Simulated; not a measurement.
**Single-point calculation, with input and output: Be5Sn**

- system: Be5Sn (P6/mmm, 12 atoms in the cell)
- method: DFT PBE, scalar-relativistic, plane waves, PAW, no spin polarisation

The structure was made by a generator, so it may or may not be a known phase.

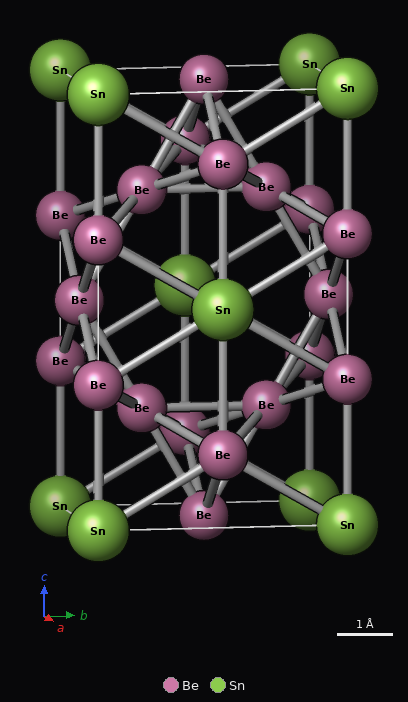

The structure (ball-and-stick view of the cell of the calculation, seen slightly off an axis).

**Input file**
```yaml
crystal:
  lattice:
    - [0.0, 0.0, 3.629766141]
    - [4.6285703977, 0.0, 0.0]
    - [0.0, 8.0169190953, 0.0]
  atoms:
    - { symbol: Be, position: [0.0, 0.0, 0.3333333333] }
    - { symbol: Be, position: [0.0, 0.5, 0.8333333333] }
    - { symbol: Be, position: [0.0, 0.5, 0.1666666667] }
    - { symbol: Be, position: [0.0, 0.0, 0.6666666667] }
    - { symbol: Be, position: [0.5, 0.0, 0.5] }
    - { symbol: Be, position: [0.5, 0.5, 0.0] }
    - { symbol: Be, position: [0.5, 0.25, 0.25] }
    - { symbol: Be, position: [0.5, 0.75, 0.75] }
    - { symbol: Be, position: [0.5, 0.75, 0.25] }
    - { symbol: Be, position: [0.5, 0.25, 0.75] }
    - { symbol: Sn, position: [0.0, 0.5, 0.5] }
    - { symbol: Sn, position: [0.0, 0.0, 0.0] }
basis:
  ecutwfc: 420
kpoints:
  mp_grid: { grid: [6, 6, 4] }
hamiltonian:
  xc: pbe
scf:
  occupations: { method: gaussian, width: 0.2 }
  lower_state_search: "off"
output:
  forces: true
  stress: true
  eigenvalues: true
```

Hardware: 1 thread of Arm Neoverse V1, 24 GiB of memory available, shared host.

Launch command:
```bash
dft run input.yaml --threads 1 --pin off --max-ram 2048MiB --backend cpu --events-out ev --progress --plain --runs-dir out
```

**Output**
```
Engine: dft, aarch64-unknown-linux-gnu
Pseudopotentials: kind: paw
Pseudopotential: Be, paw, valence charge 2, recommended cutoff 420 eV (normal), Be.paw
Pseudopotential: Sn, paw, valence charge 14, recommended cutoff 420 eV (normal), Sn.paw
Functional definition: PBE
  parameter kappa = 0.804
  parameter beta = 0.06672455060314922
  exchange = pbe_x(kappa = kappa, mu = beta*pi^2/3)
  correlation = pbe_c(beta = beta)
Crystal: 12 atoms, lattice volume = 134.689 Å³
Basis set: ecut = 420 eV, 2641 PW (Γ), exchange–correlation on 50×64×108 points (8 copies of the dense FFT grid, shifted against one another)
Bands: 36, of which v1, the nominal top of the filled ones, is band 24 counted from 1 (23 counted from 0)
Symmetry: 16 space group operations
Space group: P6/mmm (ITA 191), of the structure as read, at distance tolerance 5.1e-5 Å
k-points: 48 of 144
Non-local potential: Be, projectors of the file, l = 0: 2, l = 1: 2, l = 2: 1
Non-local potential: Sn, projectors of the file, l = 0: 2, l = 1: 2, l = 2: 2, l = 3: 2
PAW form: soft (Blöchl's): semilocal exchange-correlation on the pseudo side does not see the compensation charge
PAW one-centre angular grid: Be, 110 points (default); XC on 64 Gauss nodes
PAW one-centre angular grid: Sn, 590 points (default); XC on 64 Gauss nodes
Initial density: superposition of atomic densities (neutral atoms: chi_scale 0, normalization atom), corrected by the library's trained network
Initial wavefunctions: pseudopotential atomic-orbital guess
Functional: x = pbe(κ = 0.804, μ = 0.2195149727645171), c = pbe(β = 0.06672455060314922)
SCF iter   1: F=—  HF=-12971.795301 eV  |F-HF|=—  |Δ(HF+E_count)|=         —  Δρ=2.00e-3  dr2=9.40e-3  ethr=1.77e-3  ⟨swp⟩=11.6  Hψ=11636  notcnv=0  defer=1
preconditioner: auto → Kerker (q_TF=auto, 2.297 Å⁻¹)  [metal: Δε(μ)=0.006 eV  Ē_g=15.025 eV  σ=0.200 eV  W_gap=0.02  n_scr=24 (ndim 8)  ℏωp=22.2 eV  f_vac=0.000  D(μ)=4.23/eV (n_scr^D=38)]
SCF iter   2: F=—  HF=-12971.793156 eV  |F-HF|=—  |Δ(HF+E_count)|=   2.15e-3  Δρ=1.21e-3  dr2=3.62e-3  ethr=1.96e-5  ⟨swp⟩=1.1  Hψ=2171  notcnv=0  defer=3
SCF iter   3: F=—  HF=-12971.792099 eV  |F-HF|=—  |Δ(HF+E_count)|=   1.06e-3  Δρ=7.49e-5  dr2=8.98e-6  ethr=7.55e-6  ⟨swp⟩=2.0  Hψ=2156  notcnv=0  defer=3
SCF iter   4: F=—  HF=-12971.792267 eV  |F-HF|=—  |Δ(HF+E_count)|=   1.67e-4  Δρ=6.20e-5  dr2=6.03e-6  ethr=1.87e-8  ⟨swp⟩=2.0  Hψ=2724  notcnv=0  defer=3
SCF iter   5: F=—  HF=-12971.792263 eV  |F-HF|=—  |Δ(HF+E_count)|=   3.20e-6  Δρ=1.71e-5  dr2=4.18e-7  ethr=1.26e-8  ⟨swp⟩=2.1  Hψ=2657  notcnv=0  defer=3
SCF iter   6: F=-12971.792263 eV  HF=-12971.792263 eV  |F-HF|=2.69e-8  |Δ(HF+E_count)|=   1.38e-7  Δρ=4.02e-6  dr2=3.05e-8  ethr=2.08e-10  ⟨swp⟩=9.5  Hψ=8142  notcnv=0
SCF 1 converged in 6 iterations: F = -12971.792263 eV  dr2 = 3.05e-8
  greatest PAW one-centre occupation: 0.991 electrons in one spin orbital (limit 2), on the Sn atom at site 11 (counted from 0), in its partial waves of l = 2
```

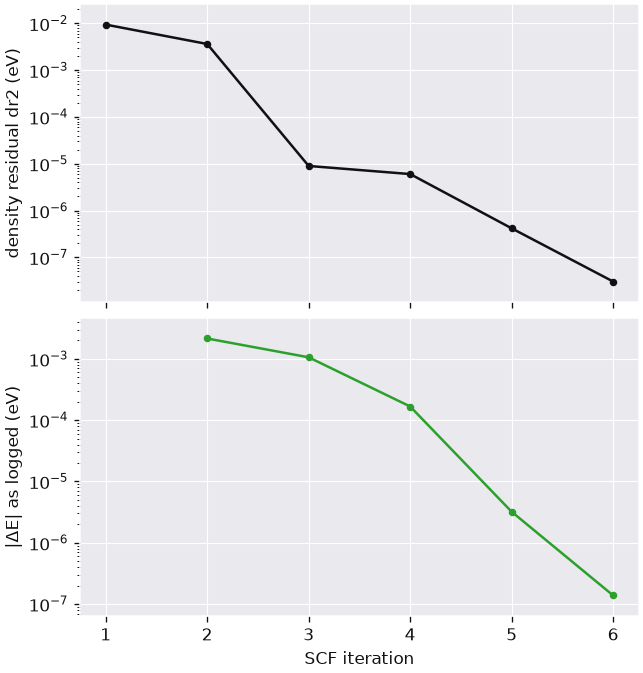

Convergence of the self-consistent field: density residual dr2 and size of the energy change against the SCF iteration. The residual falls at every step.

```
SCF converged after 6 iterations
Free energy (F): -12971.792263 eV
Harris-Foulkes:  -12971.792263 eV  (|F-HF|=2.69e-8)
Internal energy: -12971.707755 eV  (E = F + TS)
E sigma→0 (E₀):  -12971.750009 eV
Entropy (-TS):   -0.084508 eV (-7.042 meV/atom)
Fermi energy:    9.348638 eV
--- Per-component energies (eV) ---
  E_band       = -116.732790
  E_kinetic    = 571.508948
  E_local      = -2130.765465  (includes V_loc(G=0)·N_el)
  E_nonlocal   = -18.757712
  E_hartree    = 1292.315116
  E_xc         = -958.262815
  E_vxc        = -394.557139  (∫ρ·V_xc dr)
  E_paw        = -8870.843662  (= ΣΔE_a)
  E_vpaw       = -728.781350  (= ΣTr[D̂ρ^β])
  E_aug_tail   = -0.000007  (compensation charges beyond the density's cutoff)
  E_ewald      = -2856.902159
  E_smearing   = -0.084508  (= −TS)
  E_closure    = 0.000000  (closes the sum)
  Σ components = -12971.792263   (vs F -12971.792263, Δ=0.00e0)
--- Forces (eV/Å), atoms counted from 1 ---
  atom   1  Be     0.00000000     0.01440742    -0.00000000
  atom   2  Be     0.00000000     0.01440742    -0.00000000
  atom   3  Be     0.00000000    -0.01440742    -0.00000000
  atom   4  Be     0.00000000    -0.01440742    -0.00000000
  atom   5  Be     0.00000000     0.00000000    -0.00000000
  atom   6  Be     0.00000000     0.00000000    -0.00000000
  atom   7  Be    -0.00000000     0.00000000    -0.00000000
  atom   8  Be    -0.00000000     0.00000000    -0.00000000
  atom   9  Be     0.00000000     0.00000000     0.00000000
  atom  10  Be     0.00000000     0.00000000     0.00000000
  atom  11  Sn     0.00000000     0.00000000     0.00000000
  atom  12  Sn     0.00000000     0.00000000     0.00000000
  max |Σ_I F_I| component: 3.47e-18 eV/Å
--- Stress (GPa, compression-positive) ---
       -0.661245       0.000000       0.000000
        0.000000       0.543383       0.000000
        0.000000       0.000000       0.159730
  P = ⅓ Tr σ = 0.0140 GPa (0.140 kbar)
--- Band table (eV; the first three rows and the last of 48) ---
  k-point 0: bands = ["-12.3630", "-12.3593", "-12.3386", "-12.3384", "-12.3359", "-12.3263", "-12.3000", "-12.2958", "-12.2953", "-12.2943", "-2.1735", "-0.6730", "0.5850", "4.0206", "4.3399", "5.2997", "5.6100", "5.6129", "6.2283", "6.8873", "7.0730", "7.0739", "8.1422", "8.9587", "10.4516", "11.2684", "11.4351", "12.0128", "12.1303", "12.8407", "13.2081", "13.7056", "13.9699", "14.4738", "14.4740", "14.5305"]
  k-point 1: bands = ["-12.3623", "-12.3598", "-12.3383", "-12.3367", "-12.3364", "-12.3281", "-12.2994", "-12.2964", "-12.2952", "-12.2944", "-2.0517", "-1.1265", "1.2972", "4.1567", "4.2283", "4.4324", "5.0967", "5.1575", "6.3749", "7.4429", "7.4968", "7.7659", "8.4954", "9.6312", "9.8196", "10.6336", "11.3409", "11.3694", "12.4218", "12.5451", "13.4019", "14.0326", "14.2124", "14.3863", "14.5647", "14.7919"]
  k-point 2: bands = ["-12.3609", "-12.3609", "-12.3375", "-12.3375", "-12.3324", "-12.3324", "-12.2979", "-12.2979", "-12.2948", "-12.2948", "-1.6913", "-1.6913", "2.6307", "2.6307", "4.5539", "4.5539", "4.7009", "4.7009", "6.8078", "6.8078", "8.4414", "8.4414", "9.0782", "9.0782", "10.4336", "10.4336", "11.1335", "11.1335", "11.7846", "11.7846", "13.9705", "13.9705", "14.1973", "14.1973", "14.3930", "14.3930"]
  k-point 47: bands = ["-12.3328", "-12.3328", "-12.3288", "-12.3288", "-12.3254", "-12.3254", "-12.3231", "-12.3231", "-12.2843", "-12.2843", "1.1910", "1.1910", "2.5535", "2.5535", "3.1310", "3.1310", "3.1378", "3.1378", "5.3955", "5.3955", "5.8685", "5.8685", "7.6220", "7.6220", "8.5002", "8.5002", "13.9706", "13.9706", "14.5555", "14.5555", "14.8458", "14.8458", "14.9181", "14.9181", "15.1582", "15.1582"]
```

**Key numbers**

- outcome: converged
- space group (tolerance 0.01 Å): P6/mmm (191)
- electrons treated: 48
- free energy: −12971.7923 eV
- Fermi energy: 9.349 eV
- gap on the k-point mesh: none (metallic)
- pressure: 0.01 GPa
- largest force (length of the vector): 0.014 eV/Å
- wall time: 15 s
- peak memory: 0.46 GiB
